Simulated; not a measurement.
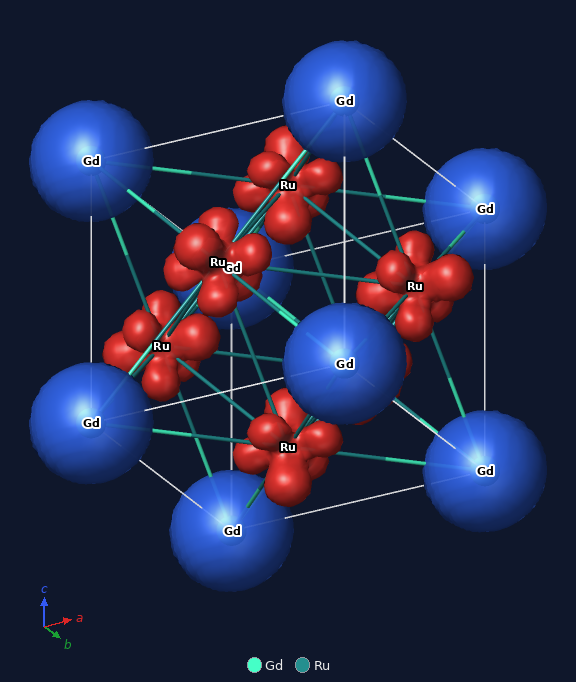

Figure 1: GdRu$_{3}$. Isosurfaces of the magnetisation density (up minus down) at +0.3 (blue) and −0.3 e/Å³ (red), seen at an oblique angle. Sticks mark near contacts.

Space group Pm-3m; started from the AuCu3 prototype, which need not be the ambient phase; computed pressure about −2 GPa in this cell; spin-polarised.

These are results of an electronic-structure code, DFT HSE06, scalar-relativistic, plane waves, PAW, not measurements.

In a PAW calculation such maps are meaningful between the atoms, not at the nuclei.

Which atoms carry the moments, and with what signs?

The largest spin moments sit on Gd: +7.1 μB in one cell of 4 atoms, with smaller moments on other sites: Ru (up to −0.94 μB): parallel moments on the main sites in this solution. The cell of the calculation (4 atoms) carries 4.4 μB of net spin moment.

Time and hardware: the HSE06 single point behind this (4 atoms in its input) took 3.5 min of wall time on 2 threads of Arm Neoverse V2, with a peak memory of 1.8 GiB. The host was shared, so the time is rough. The program was a development build.
